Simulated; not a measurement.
CH₅Si₂: several calculations on one system

Part 1: Relaxation

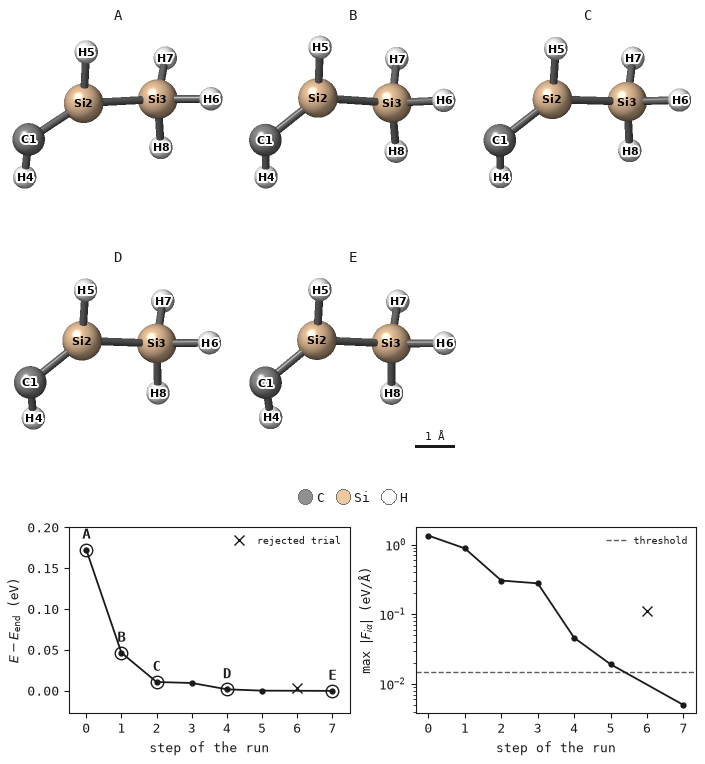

Frames of a relaxation of CH$_{5}$Si$_{2}$ (charge −1), marked on the history of the run. A ball-and-stick model, seen at a tilt.

The run was meant to prepare an end point of a later path (torsion) calculation, from a guessed geometry; whether the relaxed structure still is that end point isn't judged here.

These are results of RKS r2SCANh-D4/def2-SVP, not measurements. Set-up: no spin polarisation; force threshold 0.015 eV/Å; at most 40 steps.

> Describe the path.

Over 6 accepted moves (7 points after the start) the energy falls by 0.173 eV. Largest force component: 1.4 eV/Å at the start, 0.005 eV/Å at the end. The line search rejected the trial step at point 6 of the run, counted from 0. The largest move after the best rigid fit is that of H4, 0.33 Å. Largest moves by element: H 0.33 Å, Si 0.18 Å, C 0.08 Å. Near-neighbour distances that change, for instance: Si2–Si3 2.284 → 2.364 Å, Si2–H5 1.534 → 1.508 Å, Si3–H6 1.502 → 1.516 Å, Si3–H8 1.496 → 1.507 Å. Among the angles between lasting bonds that change: C1–Si2–Si3 146.0° → 132.3°, C1–Si2–H5 112.1° → 121.0°, Si2–C1–H4 115.4° → 109.8°. The run took about 30 core-seconds on a shared host. From step 0 to 1: H4 moves most (0.19 Å), energy −0.126 eV. From step 1 to 2: H8 moves most (0.05 Å), energy −0.036 eV. From step 2 to 4: H4 moves most (0.08 Å), energy −0.009 eV. From step 4 to 7: H4 moves most (0.06 Å), energy −0.002 eV.

```tsv
step	E − E(0), eV	largest force component, eV/Å	note
0	0.0000	1.3524	
1	-0.1262	0.8863	
2	-0.1619	0.3053	
3	-0.1631	0.2787	
4	-0.1709	0.0459	
5	-0.1725	0.0191	
6	-0.1687	0.1097	rejected
7	-0.1728	0.0050
```

Limits of the set-up: the basis has no diffuse functions, which an anion needs.

Part 2: Relaxation

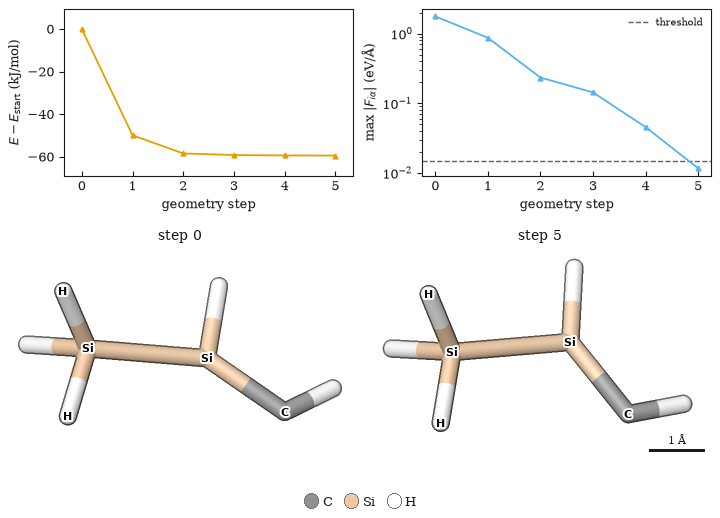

First and last geometry of a relaxation of CH$_{5}$Si$_{2}$ (charge −1), with the history of the run. The picture is a stick view, seen at a tilt.

The run was meant to prepare an end point of a later path (torsion) calculation, from a guessed geometry; whether the relaxed structure still is that end point isn't judged here.

Method: RKS r2SCANh-D4/def2-SVP. (no spin polarisation; force threshold 0.015 eV/Å; at most 40 steps)

**Did the run converge, and what did it change?**

It converged. The largest move after the best rigid fit is that of an H atom, 0.39 Å. By element the largest moves are H 0.39 Å, Si 0.35 Å, C 0.33 Å. Some distances before and after: Si–Si 2.284 → 2.325 Å, H–Si 1.502 → 1.514 Å, C–Si 1.737 → 1.731 Å, C–H 1.113 → 1.117 Å. Bond angles that change, for instance: C–Si–Si 146.0° → 116.7°, C–Si–H 112.1° → 137.1°, Si–Si–H 121.9° → 116.2°. After 5 geometry steps the energy has fallen by 59.4 kJ/mol. Largest force component: 1.8 eV/Å at the start, 0.012 eV/Å at the end. The run took roughly 26 core-seconds on a shared host.

Limits of the set-up: the basis has no diffuse functions, which an anion needs.

Part 3: Path

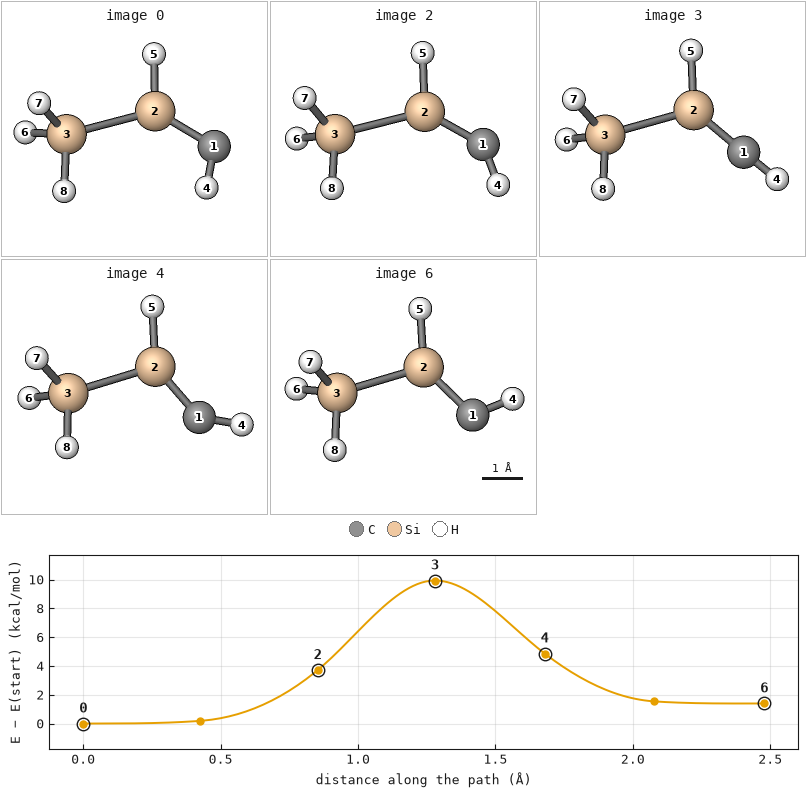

NEB run on CH5Si2 (charge −1). Images are numbered from 0 (start) to 6 (end). Style: ball-and-stick. Shown from a free direction.

All numbers below come from RKS r2SCANh-D4/def2-SVP. Run with 5 movable images; climbing image; force threshold 0.05 eV/Å; iteration limit 60; starting path through a guess of the saddle point.

> Describe the mechanism and the energy profile.

The motion is an in-plane inversion: the angle Si2–C1–H4 opens from 110° to 179° on the way and closes on the other side (111° at the end). No bond forms or breaks between the ends. Among the angles between lasting bonds that change up to the highest image: Si2–C1–H4 109.8° → 178.5°, C1–Si2–H5 121.0° → 130.9°. The energy climbs by 9.9 kcal/mol to image 3 and then falls by 8.5 kcal/mol, so the end point sits at +1.4 kcal/mol. The band converged in 13 iterations. The largest component of the band force went from 12 to 0.045 eV/Å. The climbing image converged on the top of the path. Its vibrational analysis gives 2 imaginary modes over 30i cm⁻¹, so it isn't confirmed as a transition state.

Limits of the set-up: the basis has no diffuse functions, which an anion needs.

The run took roughly 4 core-minutes on a shared host.
